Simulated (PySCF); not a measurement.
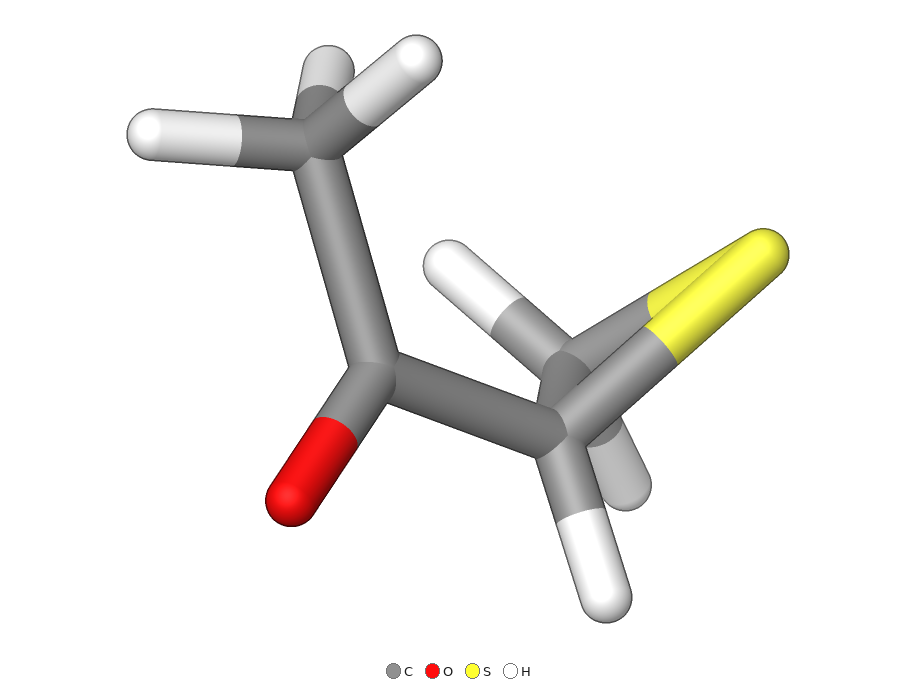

Rendered structure (stick style).

Computed geometry: PBE0-D3(BJ)/def2-SVP optimisation. No frequency run is at hand to confirm it as a minimum.

Describe the molecule.

The molecule is C4H6OS. SMILES: `CC(=O)[C@H]1CS1`. Independent rings (smallest set): 1 of 3 members. Among its groups: ketone, thioether. The point group is C1. Coordination, clear cases only: 1 C tetrahedral; 1 C trigonal planar.

Time and hardware: the PBE0-D3(BJ)/def2-SVP geometry optimisation behind this (12 atoms in its input) took 41 s of wall time on one thread (processor not recorded).
